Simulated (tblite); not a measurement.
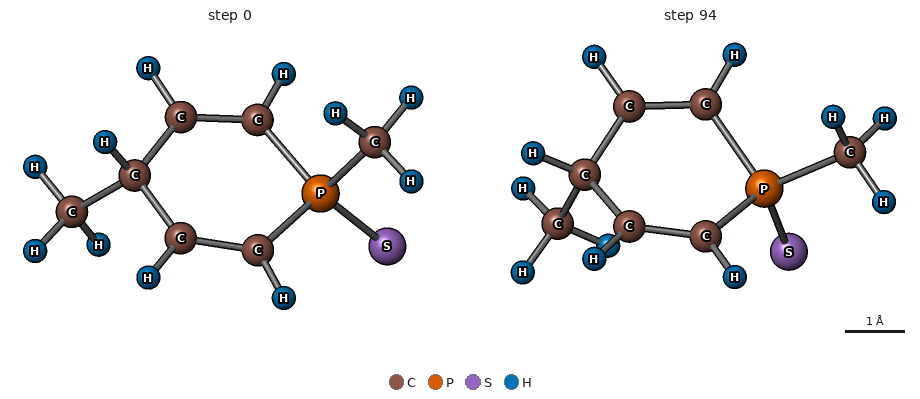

The structure of C₇H₁₁PS before (left) and after (right) a relaxation, at one scale.

Style: ball-and-stick. Shown at a tilt.

These are results of GFN2-xTB geometry optimisation, gas phase in tblite 0.8.0, not measurements. 

> Summarise the run.

The S atom moves most after the best rigid fit: 1.02 Å. By element the largest moves are S 1.02 Å, H 0.85 Å, C 0.57 Å, P 0.32 Å. Near-neighbour distances that change, for instance: C–P 1.762 → 1.802 Å, C–C 1.351 → 1.327 Å, C–P 1.814 → 1.834 Å, C–C 1.516 → 1.498 Å. Bond angles that change, for instance: C–P–C 100.3° → 105.6°, S–P–C 119.5° → 114.7°, P–C–C 125.4° → 120.7°. After 94 geometry steps the energy has fallen by 17.9 kJ/mol.

Timing: the GFN2-xTB geometry optimisation behind this (20 atoms in its input) took 0.73 s of wall time on one thread of Arm Neoverse V2, with a peak memory of 0.18 GiB. The host was shared, so the time is rough.
